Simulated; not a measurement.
## Geometry relaxation of PH₂

System: PH₂, multiplicity 2.
Method: r2SCAN/def2-SVP, UKS.

Figures and captions count atoms from 1; the log counts them from 0 in places.

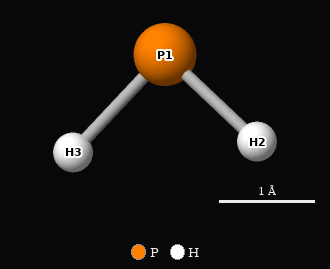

*The structure as given in the input (ball-and-stick view, seen at a tilt; atoms are numbered from 1 in the order of the input).*

## Summary

```csv
quantity,value
outcome,converged
total energy,−342.367847 hartree
basis functions,28
largest force,0.007 eV/Å
⟨S²⟩,0.757
SCF solution under orbital rotations,stable
dipole moment,0.88 D
hardware,"1 thread of Arm Neoverse V1, 24 GiB of memory available, shared host"
wall time,3.9 s
peak memory,0.1 GiB
```

## Input file
```yaml
basis:
  gaussian:
    orbitals: def2-SVP
crystal:
  periodic: [false, false, false]
  atoms:
    - symbol: P
      position_ang: [0.365100, -1.048800, -0.082300]
    - symbol: H
      position_ang: [-0.497000, -1.521600, 0.945000]
    - symbol: H
      position_ang: [-0.572100, -1.392900, -1.094900]
magnetization:
  spin_polarized: true
  initial_magnetization: 1
hamiltonian:
  xc: {name: r2SCAN}
relax: {}
```

Command:
```bash
dft run run.yaml --threads 1 --pin off --max-ram 3480MiB --events-out events.jsonl --progress --plain --runs-dir runs
```

## What the program printed
```
The last accepted step is kept in runs//last_step.txt (removed where the run ends without a failure and the disk answers)
Functional definition: r2SCAN
  name "r2SCAN"
  parameter k0 = 0.174
  parameter k1 = 0.065
  parameter a1 = 4.9479
  exchange = r2scan_x(k0 = k0, k1 = k1, a1 = a1)
  correlation = r2scan_c
323 factors; their error is unknown
mean field evaluation 1: about -9316.0563 eV, gradient 5.4e0 eV
mean field evaluation 2: about -9316.2574 eV, gradient 2.6e0 eV
mean field evaluation 4: about -9316.3057 eV, gradient 7.0e-2 eV
mean field evaluation 8: about -9316.3009 eV, gradient 2.1e-3 eV
mean field -9316.30091885 eV, -342.3677439520 hartree, gradient 4.2e-5 eV, S^2 0.756840; 0 other end points of the search recorded, 0 dependent functions left out
the calculation of the forces begins
reference -9316.30092540 eV, -342.3677441930 hartree; 9, 8 occupied and 19, 20 virtual orbitals, 323 factors
relax step   1: F+E_penalty+E_count = -9316.30091885 eV  Δ(F+E_penalty+E_count) = +0.000e0 eV  max|allowed force component| = 3.338e-1 eV/Å  Δτ_max = 0.0000 Å  (27 SCF iters, accepted)
these checks for a lower state are left out or cut short: starts, cluster_reference, orbital_swaps, neighbouring_geometries, increment
323 factors; their error is unknown
mean field evaluation 16: about -9316.3034 eV, gradient 2.6e-2 eV
mean field -9316.30337451 eV, -342.3678341960 hartree, gradient 8.2e-5 eV, S^2 0.756861; 0 other end points of the search recorded, 0 dependent functions left out
the calculation of the forces begins
reference -9316.30338107 eV, -342.3678344372 hartree; 9, 8 occupied and 19, 20 virtual orbitals, 323 factors
relax step   2: F+E_penalty+E_count = -9316.30337451 eV  Δ(F+E_penalty+E_count) = -2.456e-3 eV  max|allowed force component| = 7.985e-2 eV/Å  Δτ_max = 0.0100 Å  (29 SCF iters, accepted)
these checks for a lower state are left out or cut short: starts, cluster_reference, orbital_swaps, neighbouring_geometries, increment
323 factors; their error is unknown
mean field -9316.30372377 eV, -342.3678470312 hartree, gradient 8.5e-5 eV, S^2 0.756876; 0 other end points of the search recorded, 0 dependent functions left out
the calculation of the forces begins
reference -9316.30373034 eV, -342.3678472726 hartree; 9, 8 occupied and 19, 20 virtual orbitals, 323 factors
relax step   3: F+E_penalty+E_count = -9316.30372377 eV  Δ(F+E_penalty+E_count) = -3.493e-4 eV  max|allowed force component| = 7.216e-3 eV/Å  Δτ_max = 0.0058 Å  (30 SCF iters, accepted)
323 factors; their error is unknown
mean field evaluation 32: about -9316.3036 eV, gradient 8.9e-2 eV
```

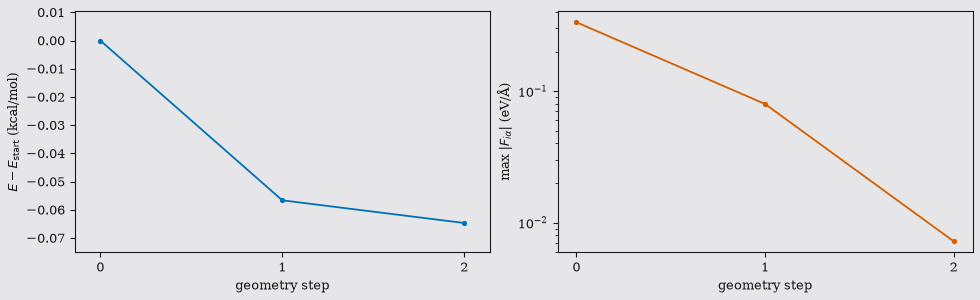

*Progress of the relaxation, step by step (the first geometry is step 0 here and step 1 in the log).*

P1 moves most after the best rigid fit: 0.010 Å. By element the largest moves are P 0.010 Å, H 0.005 Å. Distances before and after: P1–H2 1.422 → 1.433 Å. The energy falls by 0.06 kcal/mol in 2 geometry steps. The largest force component goes from 0.33 to 0.0072 eV/Å. (Atoms are counted from 1 in the order of the input.)

```
mean field -9316.30372377 eV, -342.3678470312 hartree, gradient 8.5e-5 eV, S^2 0.756876; 1 other end points of the search recorded, 0 dependent functions left out
the calculation of the forces begins
reference -9316.30373034 eV, -342.3678472726 hartree; 9, 8 occupied and 19, 20 virtual orbitals, 323 factors
Total energy: -9316.30373034 eV, -342.3678472726 hartree
Atom 0 at     0.374123    -1.044703    -0.082374 Å, force    -0.002625    -0.001192     0.000021 eV/Å
Atom 1 at    -0.501475    -1.523711     0.946027 Å, force     0.001047     0.001050    -0.007216 eV/Å
Atom 2 at    -0.576648    -1.394886    -1.095854 Å, force     0.001578     0.000141     0.007195 eV/Å
Dipole moment:    -0.166073    -0.075399     0.001357 e Å
```

## Trajectory as extended XYZ (Å, eV, eV/Å), 3 frames, from step=1 to step=3
```
3
Properties=species:S:1:pos:R:3:forces:R:3 step=1 energy=-9316.30092
P     0.3651   -1.0488   -0.0823    0.3338   0.1515  -0.0027
H    -0.4970   -1.5216    0.9450   -0.1622  -0.0838   0.1290
H    -0.5721   -1.3929   -1.0949   -0.1716  -0.0677  -0.1263
3
Properties=species:S:1:pos:R:3:forces:R:3 step=2 energy=-9316.30337
P     0.3742   -1.0447   -0.0824    0.0799   0.0363  -0.0007
H    -0.5017   -1.5234    0.9402   -0.0374  -0.0224   0.0684
H    -0.5765   -1.3953   -1.0900   -0.0424  -0.0138  -0.0677
3
Properties=species:S:1:pos:R:3:forces:R:3 step=3 energy=-9316.30372
P     0.3741   -1.0447   -0.0824   -0.0026  -0.0012   0.0000
H    -0.5015   -1.5237    0.9460    0.0010   0.0010  -0.0072
H    -0.5766   -1.3949   -1.0959    0.0016   0.0001   0.0072
```
